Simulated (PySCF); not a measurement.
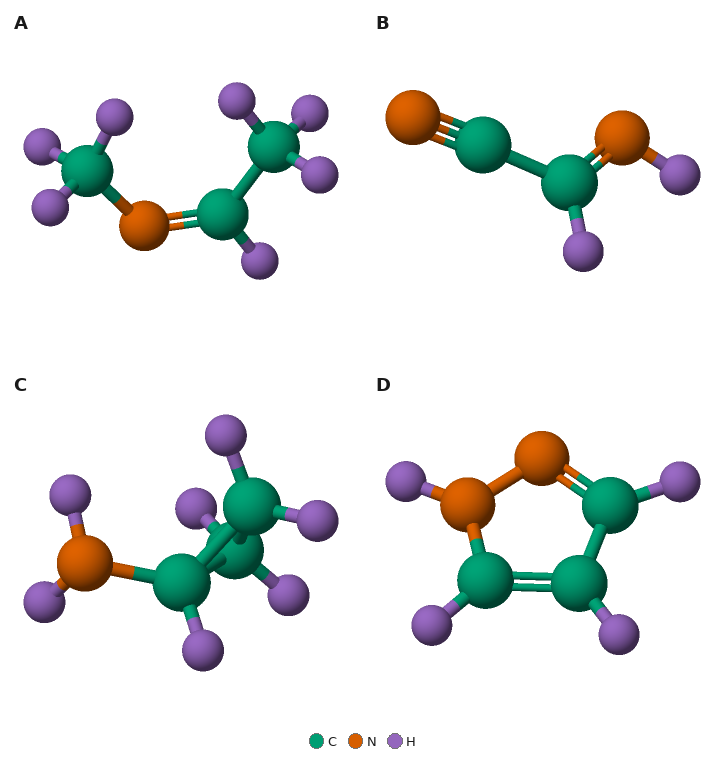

Figure made from data computed with PySCF.

Q: Match each picture to its SMILES.
(1) NC1CC1
(2) c1cn[nH]c1
(3) C/C=N\C
(4) [H]/N=C/C#N

A: A is (3), B is (4), C is (1), D is (2).

Cost: 4 timed runs behind this (inputs of 6 to 11 atoms) took 11 to 35 s of wall time each, on one thread (processor not recorded).
